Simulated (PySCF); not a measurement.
# Run report: C₂H₃BCl₂O₂, excited-state calculation

System: C₂H₃BCl₂O₂.
Method: TDA PBE0/def2-SVPD, vertical, gas phase, core orbitals frozen in the response (PySCF 2.14.0).

Some settings of this run were made unusual or wrong on purpose. The geometry comes from this level: GFN2-xTB.

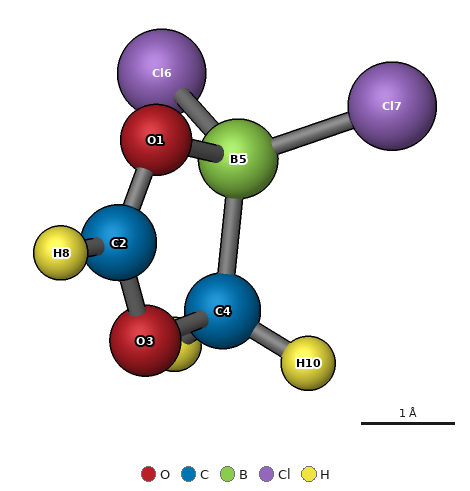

The structure (ball-and-stick view, seen at a tilt; atoms are numbered from 1 in the order of the input). Bond lengths as drawn: B–C 1.65 Å, B–Cl 1.81 Å, B–O 1.61 Å, C–H 1.09 Å and C–O 1.24 to 1.45 Å.

Outcome:

- outcome: converged
- total energy: −1172.791755 hartree
- HOMO: −8.19 eV
- LUMO: −2.05 eV
- dipole moment: 5.37 D
- mean polarisability: 69.68 a.u.
- lowest singlet excitation: 5.05 eV
- hardware: 1 CPU thread, shared host
- wall time: 19 s
- peak memory: 0.72 GiB

Diagnosis:

Some settings of this run were drawn to be unusual or wrong. It converged; results that depend on the unusual settings are not reference values.

Input:
```
{"job": {"kind": "uv", "xc": "PBE0", "basis": "def2-SVPD", "nstates": 6, "ntriplets": 2, "tda": true, "scf": {"conv": 1e-15, "max_cycle": 99}}, "charge": 0, "multiplicity": 1}
O      0.477818     0.680282     1.040996
C      1.407730     0.307749     0.317113
O      1.200447    -0.331289    -0.763459
C     -0.224859    -0.520511    -0.964077
B     -0.902186     0.211583     0.355366
Cl    -1.695208    -0.913990     1.522928
Cl    -1.828815     1.718019    -0.005857
H      2.444812     0.514818     0.580191
H     -0.396741    -1.595131    -1.037614
H     -0.474116    -0.066877    -1.924296
```

The first line tells a small driver script what to run in PySCF; the rest is the geometry in Å.

Command:
```bash
OMP_NUM_THREADS=1 python <driver script> task.json out
```

What the program printed:
```
final grid: 95648 points
cycle   1  E = -1172.6886958690  dE =  1.194e+00  |g| = 6.895e-01  |ddm| = 4.836e+00
cycle   2  E = -1172.5702479337  dE =  1.184e-01  |g| = 1.076e+00  |ddm| = 1.877e+00
cycle   3  E = -1172.7873156202  dE = -2.171e-01  |g| = 1.478e-01  |ddm| = 1.106e+00
cycle   4  E = -1172.7908062085  dE = -3.491e-03  |g| = 6.951e-02  |ddm| = 2.072e-01
cycle   5  E = -1172.7916932246  dE = -8.870e-04  |g| = 1.720e-02  |ddm| = 6.925e-02
cycle   6  E = -1172.7917516680  dE = -5.844e-05  |g| = 3.716e-03  |ddm| = 2.647e-02
cycle   7  E = -1172.7917548826  dE = -3.215e-06  |g| = 9.871e-04  |ddm| = 6.809e-03
cycle   8  E = -1172.7917551258  dE = -2.432e-07  |g| = 2.413e-04  |ddm| = 1.829e-03
cycle   9  E = -1172.7917551398  dE = -1.404e-08  |g| = 7.867e-05  |ddm| = 4.365e-04
cycle  10  E = -1172.7917551413  dE = -1.488e-09  |g| = 1.375e-05  |ddm| = 1.275e-04
cycle  11  E = -1172.7917551414  dE = -4.570e-11  |g| = 3.957e-06  |ddm| = 2.507e-05
cycle  12  E = -1172.7917551414  dE = -2.956e-12  |g| = 1.430e-06  |ddm| = 7.755e-06
cycle  13  E = -1172.7917551414  dE =  9.095e-13  |g| = 3.881e-07  |ddm| = 2.732e-06
cycle  14  E = -1172.7917551414  dE = -1.364e-12  |g| = 7.675e-08  |ddm| = 6.019e-07
cycle  15  E = -1172.7917551414  dE = -1.819e-12  |g| = 1.587e-08  |ddm| = 1.274e-07
cycle  16  E = -1172.7917551414  dE =  1.819e-12  |g| = 6.260e-09  |ddm| = 1.503e-08
cycle  17  E = -1172.7917551414  dE = -6.821e-13  |g| = 4.300e-09  |ddm| = 1.060e-08
cycle  18  E = -1172.7917551414  dE =  2.501e-12  |g| = 4.951e-09  |ddm| = 9.038e-09
cycle  19  E = -1172.7917551414  dE =  0.000e+00  |g| = 5.657e-09  |ddm| = 6.850e-09
converged SCF energy = -1172.7917551414

Static polarisability (au): isotropic 69.677, principal 64.299 69.140 75.592

Singlet excitations
state   eV       nm        f      main configurations
  1   5.0539    245.3   0.00015   H-1->L 0.98
  2   5.1015    243.0   0.00093   H->L 1.00
  3   5.5662    222.7   0.02574   H-2->L 0.99
  4   5.8555    211.7   0.00519   H-3->L 0.98
  5   7.0603    175.6   0.05465   H-4->L 0.94
  6   7.4030    167.5   0.00035   H-5->L 0.85

Triplet excitations (Tamm-Dancoff, eV): 4.9670 4.9843
```

Hardware used: one thread of Arm Neoverse V2. The machine was shared with other jobs.
